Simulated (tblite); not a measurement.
**Property calculation, with input and output: C3H7Ga**

The run: property calculation of C3H7Ga, multiplicity 3, SMILES C=[C](C)[GaH2]. Method and program: GFN2-xTB, U-SCC, ALPB solvent chcl3 (tblite 0.8.0).

The run did not end well. The geometry is that of the parent species in another charge or spin state.

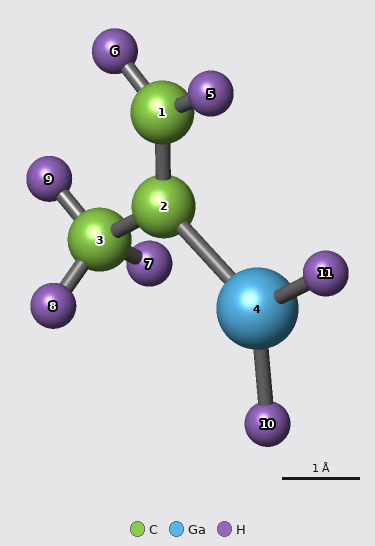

**Figure 1.** The structure as given in the input (ball-and-stick view, seen at a tilt; atoms are numbered from 1 in the order of the input). Sticks mark near contacts. Bond lengths as drawn: C–C 1.33 to 1.50 Å, C–Ga 2.02 Å, C–H 1.08 to 1.09 Å and Ga–H 1.59 Å.

Outcome:

| quantity | value |
| --- | --- |
| outcome | not converged |
| hardware | 1 thread of Intel Xeon (Granite Rapids), 96 GiB of memory available, shared host |
| wall time | 0.86 s |
| peak memory | 0.11 GiB |

Diagnosis:

The run did not converge. Its last values aren't those of a finished run.

The input (xtb_job.py):
```python
import json
import numpy as np
from tblite.interface import Calculator
from rdkit import Chem
from rdkit.Chem import AllChem

m = Chem.AddHs(Chem.MolFromSmiles('C=[C](C)[GaH2]'))
AllChem.EmbedMolecule(m, randomSeed=5219)
AllChem.UFFOptimizeMolecule(m, maxIters=1000)
symbols = [a.GetSymbol() for a in m.GetAtoms()]
numbers = np.array([a.GetAtomicNum() for a in m.GetAtoms()])
positions = m.GetConformer().GetPositions() / 0.529177210903

calc = Calculator("GFN2-xTB", numbers, positions, charge=0, uhf=2)
calc.add("spin-polarization", 1.0)
calc.add("alpb-solvation", "chcl3")
calc.add("bond-orders")
calc.add("molecular-multipoles")
result = calc.singlepoint()

thr = 0.3
print(f"E(total): {result.get('energy') * 2625.4996:.8f} kJ/mol")
eps = np.atleast_2d(result.get("orbital-energies")) * 27.211386
occ = np.atleast_2d(result.get("orbital-occupations"))
filled = occ.sum(axis=0) if eps.shape[0] == 1 else occ[0]
homo = np.nonzero(filled > 0.5)[0].max()
print("  MO   occupation   energy/eV")
for i in range(max(0, homo - 4), min(eps.shape[1], homo + 5)):
    print(f"{i + 1:4d} {filled[i]:10.4f} {eps[0, i]:12.4f}")
mu = result.get("dipole") * 2.541746
print(f"Dipole moment: {np.linalg.norm(mu):.4f} D, components " + " ".join(f"{c:.4f}" for c in mu))
q = result.get("charges")
print("atom     charge    atomic energy/Eh")
for i, (s, e) in enumerate(zip(symbols, result.get("energies"))):
    print(f"{s:<2}{i + 1:<3} {q[i]:9.4f} {e:14.6f}")
bo = result.get("bond-orders")
bo = bo[..., 0] if bo.ndim == 3 else bo
print("Wiberg-Mayer bond orders above {}:".format(thr))
for i in range(len(symbols)):
    for k in range(i):
        if bo[i, k] > thr:
            print(f"  {symbols[k]}{k + 1}-{symbols[i]}{i + 1}  {bo[i, k]:.3f}")
print("traceless quadrupole (xx xy yy xz yz zz, e bohr^2):", np.round(result.get("quadrupole"), 4))
out = {k: np.asarray(result.get(k)).tolist() for k in ("energy", "gradient", "charges", "dipole", "orbital-energies", "orbital-occupations", "bond-orders", "energies", "quadrupole")}
out.update(symbols=symbols, positions=(positions * 0.529177210903).tolist())
json.dump(out, open("results.json", "w"))
```

Run as:
```bash
python xtb_job.py
```

Log:
```
[18:15:38] UFFTYPER: Unrecognized atom type: Ga2+3 (3)
[18:15:38] UFFTYPER: Unrecognized atom type: Ga2+3 (3)
------------------------------------------------------------
  cycle        total energy    energy error   density error
------------------------------------------------------------
      1     -4.625796343026  -1.0861431E+01   2.7610810E-01
      2     -4.734008210211  -1.0821187E-01   3.2758716E-01
      3     -4.822851830759  -8.8843621E-02   2.4319396E-01
      4     -4.799657965100   2.3193866E-02   2.2153894E-01
      5     -4.831908501528  -3.2250536E-02   7.9117168E-02
      6     -4.838126803574  -6.2183020E-03   5.8304129E-02
      7     -4.840225717953  -2.0989144E-03   3.4754281E-02
      8     -4.842470018479  -2.2443005E-03   3.0638695E-02
      9     -4.842896387490  -4.2636901E-04   3.0328624E-02
     10     -4.843683618624  -7.8723113E-04   2.1038278E-02
     11     -4.846380792907  -2.6971743E-03   3.5247824E-02
     12     -4.846386972612  -6.1797050E-06   3.5286700E-02
     13     -4.846995292462  -6.0831985E-04   3.8907149E-02
     14     -4.842797462925   4.1978295E-03   4.5664275E-02
     15     -4.839471265697   3.3261972E-03   7.8695076E-02
     16     -4.843667445451  -4.1961798E-03   4.1072746E-02
     17     -4.845677276766  -2.0098313E-03   4.8426672E-02
     18     -4.857474012847  -1.1796736E-02   1.3351695E-01
     19     -4.852219278255   5.2547346E-03   1.0361961E-01
     20     -4.864509147346  -1.2289869E-02   1.5821195E-01
     21     -4.852376354976   1.2132792E-02   1.0210567E-01
     22     -4.857772328064  -5.3959731E-03   1.3142335E-01
     23     -4.858179557196  -4.0722913E-04   1.3296238E-01
     24     -4.852310384517   5.8691727E-03   9.8091348E-02
     25     -4.849400345130   2.9100394E-03   7.3698598E-02
     26     -4.847272299537   2.1280456E-03   5.5327869E-02
     27     -4.845947662438   1.3246371E-03   4.5938433E-02
     28     -4.844706975125   1.2406873E-03   4.0999651E-02
     29     -4.843955555309   7.5141982E-04   3.9891541E-02
     30     -4.843542840739   4.1271457E-04   3.9759778E-02
     31     -4.842991128358   5.5171238E-04   4.1381588E-02
     32     -4.842958982035   3.2146322E-05   4.1530729E-02
     33     -4.843486491245  -5.2750921E-04   3.9457314E-02
     34     -4.844786189240  -1.2996980E-03   4.0478374E-02
     35     -4.846006680033  -1.2204908E-03   4.8450894E-02
     36     -4.846375086293  -3.6840626E-04   5.1230304E-02
     37     -4.846268127968   1.0695832E-04   5.0431257E-02
     38     -4.845761753540   5.0637443E-04   4.6903695E-02
     39     -4.845024116601   7.3763694E-04   4.2974469E-02
     40     -4.844115657942   9.0845866E-04   4.1054953E-02
     41     -4.843071102117   1.0445558E-03   4.3827235E-02
     42     -4.842804505736   2.6659638E-04   4.5310914E-02
     43     -4.842925632814  -1.2112708E-04   4.4588715E-02
     44     -4.843456682059  -5.3104924E-04   4.2248873E-02
     45     -4.844397764932  -9.4108287E-04   4.2172005E-02
     46     -4.845699642022  -1.3018771E-03   4.9591806E-02
     47     -4.846827719330  -1.1280773E-03   5.8969464E-02
     48     -4.848636911218  -1.8091919E-03   7.5067443E-02
     49     -4.853907141478  -5.2702303E-03   1.1422543E-01
     50     -4.884510255115  -3.0603114E-02   2.0961480E-01
     51     -7.835764434524  -2.9512542E+00   5.7061197E-01
     52     -7.752674355512   8.3090079E-02   5.6702745E-01
     53     -7.701629234020   5.1045121E-02   5.6434430E-01
     54     -7.742400967801  -4.0771734E-02   5.6585140E-01
     55     -7.496573656588   2.4582731E-01   5.5545598E-01
     56     -7.522153420149  -2.5579764E-02   5.5653713E-01
     57     -7.740814244994  -2.1866082E-01   5.6455839E-01
     58     -7.440126641372   3.0068760E-01   5.5335629E-01
     59     -7.632658889874  -1.9253225E-01   5.5949310E-01
     60     -7.550897077389   8.1761812E-02   5.5711407E-01
     61     -7.560076188641  -9.1791113E-03   5.5753413E-01
     62     -7.537787896506   2.2288292E-02   5.5664972E-01
     63     -7.536541851624   1.2460449E-03   5.5662338E-01
     64     -7.528871893872   7.6699578E-03   5.5627183E-01
     65     -7.426659617412   1.0221228E-01   5.5245044E-01
     66     -7.400488495218   2.6171122E-02   5.5124560E-01
     67     -7.565118322413  -1.6462983E-01   5.5288505E-01
     68     -7.555144752059   9.9735704E-03   5.5056112E-01
     69     -6.480340961907   1.0748038E+00   5.1492778E-01
     70     -6.510010032343  -2.9669070E-02   5.1562546E-01
     71     -5.613919018325   8.9609101E-01   4.2359163E-01
     72     -8.344082558904  -2.7301635E+00   5.4851785E-01
     73     -8.388551279885  -4.4468721E-02   5.5630015E-01
     74     -6.164696560009   2.2238547E+00   5.0780118E-01
     75     -8.835364459627  -2.6706679E+00   7.9668781E-01
     76     -8.833640373833   1.7240858E-03   8.0027348E-01
     77     -8.827976262675   5.6641112E-03   8.0813240E-01
     78     -8.831382835786  -3.4065731E-03   8.1066057E-01
     79     -8.865942673635  -3.4559838E-02   7.3281068E-01
     80     -8.227556786965   6.3838589E-01   5.8606647E-01
     81     -8.744032657934  -5.1647587E-01   5.8225474E-01
     82     -8.693588133065   5.0444525E-02   5.7161547E-01
     83     -8.609988271389   8.3599862E-02   5.6361707E-01
     84     -8.451415928653   1.5857234E-01   5.5177717E-01
     85     -8.524374604871  -7.2958676E-02   5.3439939E-01
     86     -8.470251199712   5.4123405E-02   5.3264383E-01
     87     -8.734798497792  -2.6454730E-01   5.3606207E-01
     88     -8.695900942697   3.8897555E-02   5.4343024E-01
     89     -8.842328740528  -1.4642780E-01   5.6421283E-01
     90     -8.814522325903   2.7806415E-02   5.6122312E-01
     91     -8.777300371141   3.7221955E-02   5.6346340E-01
     92     -8.775186360307   2.1140108E-03   5.9010331E-01
     93     -8.817908274806  -4.2721914E-02   6.0440387E-01
     94     -8.826442622742  -8.5343479E-03   6.0077139E-01
     95     -8.826648970485  -2.0634774E-04   6.0108702E-01
     96     -8.805770559757   2.0878411E-02   5.8737708E-01
     97     -8.877797637780  -7.2027078E-02   5.7415932E-01
     98     -8.836894956382   4.0902681E-02   5.6280743E-01
     99     -8.704555910957   1.3233905E-01   5.5969026E-01
    100     -8.914059034308  -2.0950312E-01   5.4618235E-01
    101     -8.913427056171   6.3197814E-04   5.4449910E-01
    102     -8.798739067142   1.1468799E-01   5.8139640E-01
    103     -7.765824984922   1.0329141E+00   6.5929117E-01
    104     -8.164534258134  -3.9870927E-01   6.4485330E-01
    105     -8.552150877016  -3.8761662E-01   6.4529825E-01
    106     -8.762825539565  -2.1067466E-01   6.4452677E-01
    107     -8.419754914694   3.4307062E-01   6.5630099E-01
    108     -8.544710999623  -1.2495608E-01   6.4839900E-01
    109     -8.595803568193  -5.1092569E-02   6.4687056E-01
    110     -8.703832491400  -1.0802892E-01   6.4926975E-01
    111     -8.666768631019   3.7063860E-02   6.5378389E-01
    112     -8.911594711233  -2.4482608E-01   6.4004078E-01
    113     -8.922255385986  -1.0660675E-02   6.4879423E-01
    114     -9.141649620755  -2.1939423E-01   6.2449609E-01
    115     -9.178457384514  -3.6807764E-02   6.2167827E-01
    116     -9.160709077092   1.7748307E-02   6.2240718E-01
    117     -9.111386292430   4.9322785E-02   6.3461655E-01
    118     -9.130150327738  -1.8764035E-02   6.2847349E-01
    119     -9.119070343450   1.1079984E-02   6.3005517E-01
    120     -9.101296312514   1.7774031E-02   6.3356104E-01
    121     -9.097388806066   3.9075064E-03   6.2884087E-01
    122     -8.993990002195   1.0339880E-01   6.3610071E-01
    123     -8.997143496251  -3.1534941E-03   6.3464793E-01
    124     -9.050248246803  -5.3104751E-02   6.2693066E-01
    125     -9.052811181946  -2.5629351E-03   6.2688330E-01
    126     -9.037509265423   1.5301917E-02   6.2598373E-01
    127     -9.038076061801  -5.6679638E-04   6.2338299E-01
    128     -9.112557771907  -7.4481710E-02   6.0719345E-01
    129     -9.119443810553  -6.8860386E-03   6.0178370E-01
    130     -9.116718265444   2.7255451E-03   5.9968633E-01
    131     -9.115855370085   8.6289536E-04   6.0035466E-01
    132     -9.107047896056   8.8074740E-03   6.0779653E-01
    133     -9.117755591913  -1.0707696E-02   6.1210126E-01
    134     -9.141079924312  -2.3324332E-02   6.1384404E-01
    135     -9.166851064934  -2.5771141E-02   6.1333032E-01
    136     -9.167553328453  -7.0226352E-04   6.1351853E-01
    137     -9.179103156438  -1.1549828E-02   6.1278923E-01
    138     -9.169936755840   9.1664006E-03   6.1725031E-01
    139     -9.171907620664  -1.9708648E-03   6.1750868E-01
    140     -9.178937000401  -7.0293797E-03   6.2038409E-01
    141     -9.178819243944   1.1775646E-04   6.1759666E-01
    142     -9.183128851412  -4.3096075E-03   6.1501432E-01
    143     -9.197786980793  -1.4658129E-02   6.0509065E-01
    144     -9.228642306444  -3.0855326E-02   5.8509388E-01
    145     -9.254079099258  -2.5436793E-02   5.5025393E-01
    146     -9.292015864962  -3.7936766E-02   5.0971427E-01
    147     -9.303366527721  -1.1350663E-02   4.7723925E-01
    148     -9.329461748251  -2.6095221E-02   4.5944112E-01
    149     -9.325502007898   3.9597404E-03   4.4462738E-01
    150     -9.337962559338  -1.2460551E-02   4.4082199E-01
    151     -9.338563276570  -6.0071723E-04   4.3799192E-01
    152     -9.326226047119   1.2337229E-02   4.3432758E-01
    153     -9.331916532869  -5.6904858E-03   4.3327372E-01
    154     -9.330358385095   1.5581478E-03   4.3103375E-01
    155     -9.346055038072  -1.5696653E-02   4.1335240E-01
    156     -9.225647138970   1.2040790E-01   4.3376554E-01
    157     -9.331711842881  -1.0606470E-01   4.1016776E-01
    158     -9.315875960482   1.5835882E-02   4.1651483E-01
    159     -9.334782702383  -1.8906742E-02   4.0811858E-01
    160     -9.329605895065   5.1768073E-03   4.1756857E-01
    161     -9.343191982395  -1.3586087E-02   4.1109526E-01
    162     -9.355845061494  -1.2653079E-02   4.0647989E-01
    163     -9.377075209326  -2.1230148E-02   3.9106598E-01
    164     -9.383682503927  -6.6072946E-03   3.8341789E-01
    165     -9.398724589574  -1.5042086E-02   3.6784165E-01
    166     -9.404745628929  -6.0210394E-03   3.6016711E-01
    167     -9.415540005985  -1.0794377E-02   3.4877911E-01
    168     -9.422405917010  -6.8659110E-03   3.3769654E-01
    169     -9.427359065383  -4.9531484E-03   3.2428337E-01
    170     -9.437480741731  -1.0121676E-02   3.0451244E-01
    171     -9.441762036650  -4.2812949E-03   2.8282714E-01
    172     -9.440724058292   1.0379784E-03   2.7669903E-01
    173     -9.444979773677  -4.2557154E-03   2.6611629E-01
    174     -9.445907694331  -9.2792065E-04   2.4835824E-01
    175     -9.446069695351  -1.6200102E-04   2.2447406E-01
    176     -9.450435518080  -4.3658227E-03   2.1391180E-01
    177     -9.453051898732  -2.6163807E-03   2.1066142E-01
    178     -9.452644118948   4.0777978E-04   1.9844263E-01
    179     -9.447815444494   4.8286745E-03   2.0765866E-01
    180     -9.444471839636   3.3436049E-03   2.1363685E-01
    181     -9.445913329328  -1.4414897E-03   2.1104272E-01
    182     -9.443418286915   2.4950424E-03   1.9597599E-01
    183     -9.442421567662   9.9671925E-04   1.8386212E-01
    184     -9.441002536370   1.4190313E-03   1.9299780E-01
    185     -9.439692721343   1.3098150E-03   1.7773769E-01
    186     -9.445644797800  -5.9520765E-03   1.8012971E-01
    187     -9.441597117927   4.0476799E-03   1.6871068E-01
    188     -9.446355481704  -4.7583638E-03   1.5166167E-01
    189     -9.448132136037  -1.7766543E-03   1.4991723E-01
    190     -9.453196747535  -5.0646115E-03   1.4744755E-01
    191     -9.456117411090  -2.9206636E-03   1.6931072E-01
    192     -9.453708643454   2.4087676E-03   1.7530542E-01
    193     -9.453636008702   7.2634753E-05   1.7500082E-01
    194     -9.453132777426   5.0323128E-04   1.7479737E-01
    195     -9.452451887692   6.8088973E-04   1.7428165E-01
    196     -9.454333241879  -1.8813542E-03   1.6554842E-01
    197     -9.454193347045   1.3989483E-04   1.6907949E-01
    198     -9.455797519999  -1.6041730E-03   1.6631384E-01
    199     -9.456464740384  -6.6722038E-04   1.6158848E-01
    200     -9.458448523322  -1.9837829E-03   1.5834592E-01
    201     -9.461741164263  -3.2926409E-03   1.4800153E-01
    202     -9.464589464589  -2.8483003E-03   1.4596615E-01
    203     -9.467537052542  -2.9475880E-03   1.5295059E-01
    204     -9.465030368641   2.5066839E-03   1.6094005E-01
    205     -9.467452899361  -2.4225307E-03   1.5551870E-01
    206     -9.469788281550  -2.3353822E-03   1.4603525E-01
    207     -9.470634383342  -8.4610179E-04   1.4042316E-01
    208     -9.470821899949  -1.8751661E-04   1.4131091E-01
    209     -9.472141822502  -1.3199226E-03   1.4185803E-01
    210     -9.473709930180  -1.5681077E-03   1.4137741E-01
    211     -9.474944886945  -1.2349568E-03   1.4236327E-01
    212     -9.474988806826  -4.3919880E-05   1.4234477E-01
    213     -9.474778944840   2.0986199E-04   1.4231102E-01
    214     -9.474101191159   6.7775368E-04   1.4381939E-01
    215     -9.473544782079   5.5640908E-04   1.4321960E-01
    216     -9.472537524523   1.0072576E-03   1.4466562E-01
    217     -9.468499435104   4.0380894E-03   1.4459762E-01
    218     -9.464752450975   3.7469841E-03   1.4914093E-01
    219     -9.460534917280   4.2175337E-03   1.5252821E-01
    220     -9.458226061936   2.3088553E-03   1.5006074E-01
    221     -9.458196608676   2.9453260E-05   1.4360529E-01
    222     -9.457261449607   9.3515907E-04   1.3917418E-01
    223     -9.455908115726   1.3533339E-03   1.3664736E-01
    224     -9.453323263054   2.5848527E-03   1.3488930E-01
    225     -9.451207591401   2.1156717E-03   1.3446289E-01
    226     -9.450747776466   4.5981494E-04   1.3427583E-01
    227     -9.451081133610  -3.3335714E-04   1.3450967E-01
    228     -9.451720192389  -6.3905878E-04   1.3415649E-01
    229     -9.451806659562  -8.6467173E-05   1.3362192E-01
    230     -9.451817422209  -1.0762647E-05   1.3371254E-01
    231     -9.451982827398  -1.6540519E-04   1.3383808E-01
    232     -9.451968668966   1.4158432E-05   1.3376195E-01
    233     -9.451965359620   3.3093455E-06   1.3374004E-01
    234     -9.452728215891  -7.6285627E-04   1.3416522E-01
    235     -9.452938926259  -2.1071037E-04   1.3438712E-01
    236     -9.453135166889  -1.9624063E-04   1.3402585E-01
    237     -9.453767163579  -6.3199669E-04   1.3272879E-01
    238     -9.454178938984  -4.1177540E-04   1.3162976E-01
    239     -9.454585330521  -4.0639154E-04   1.3080575E-01
    240     -9.456271915789  -1.6865853E-03   1.3012518E-01
    241     -9.459480300078  -3.2083843E-03   1.2997917E-01
    242     -9.462706318770  -3.2260187E-03   1.2861196E-01
    243     -9.464961485612  -2.2551668E-03   1.2681597E-01
    244     -9.467404493778  -2.4430082E-03   1.2529008E-01
    245     -9.470278816986  -2.8743232E-03   1.2195839E-01
    246     -9.472444537228  -2.1657202E-03   1.1594977E-01
    247     -9.473695707201  -1.2511700E-03   1.1200227E-01
    248     -9.481857521388  -8.1618142E-03   9.5942185E-02
    249     -9.481599072661   2.5844873E-04   9.0642837E-02
    250     -9.488355234585  -6.7561619E-03   7.8958980E-02
------------------------------------------------------------

 total:                                   0.696 sec
tblite.exceptions.TBLiteRuntimeError: SCF not converged in 250 cycles
```
